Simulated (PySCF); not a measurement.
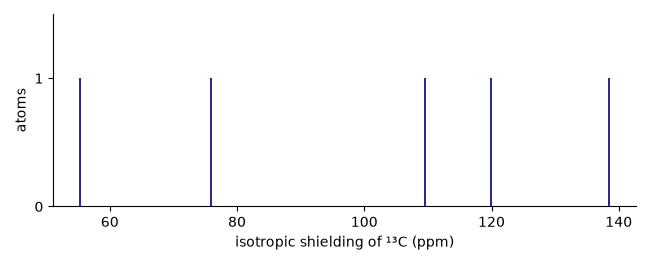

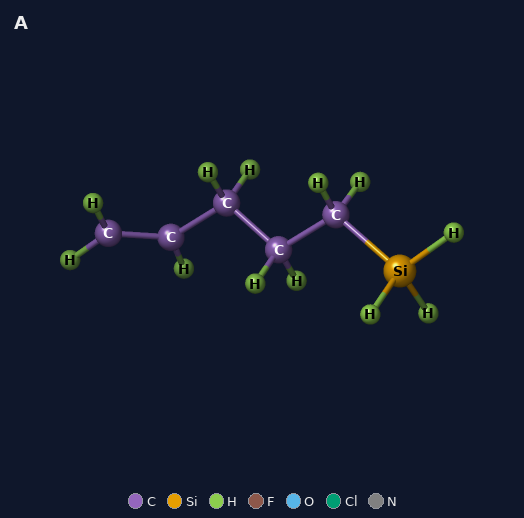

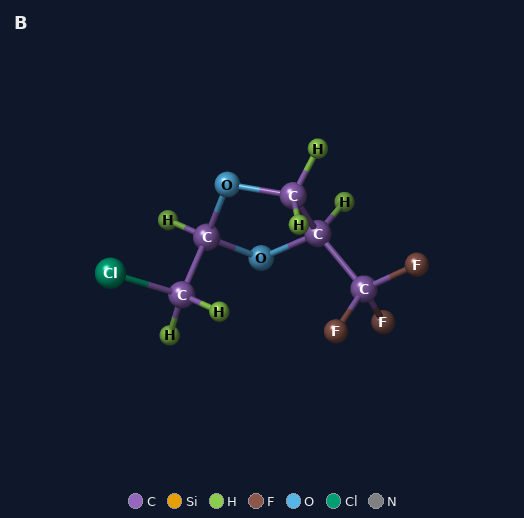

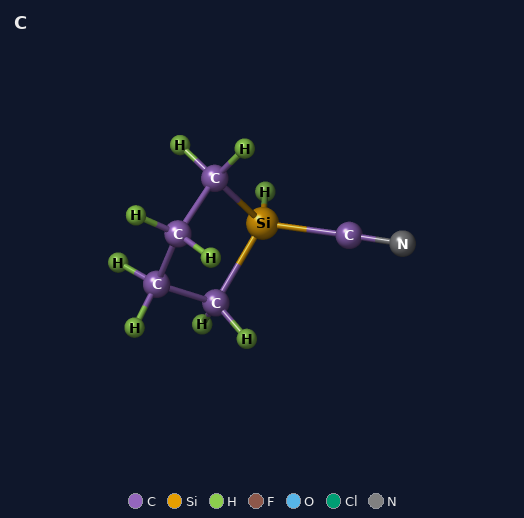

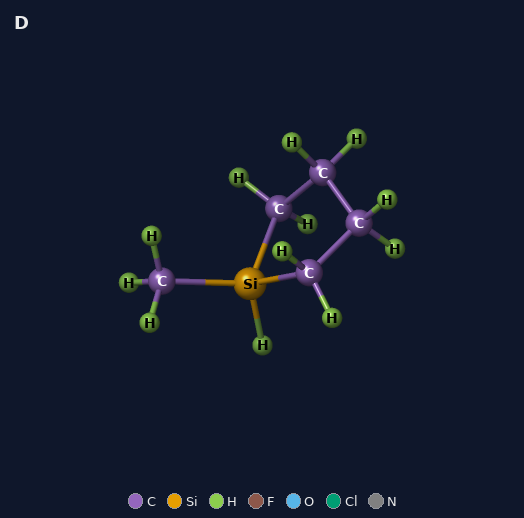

The sticks are computed shieldings of one of the molecules, for one fixed geometry (PBE0-D3(BJ)/def2-SVP) with near-equal lines merged to their mean. Low shielding means a high chemical shift. Method: GIAO PBE0/pcSseg-1 NMR shielding, non-relativistic, IEF-PCM chloroform (PySCF 2.14.0).

Question: Which molecule gives this pattern?

Answer: B, `FC(F)(F)[C@@H]1CO[C@H](CCl)O1`. Its 5 C atoms give lines at 55.3, 76.0, 109.5, 120.0, 138.5 ppm.

Cost: 4 timed runs behind this (PBE0/pcSseg-1 NMR shielding; inputs of 16 to 18 atoms) needed 21 to 79 s of wall time each, on one thread of various Arm Neoverse and Intel Xeon processors. The hosts were shared with other jobs, which can slow a run.
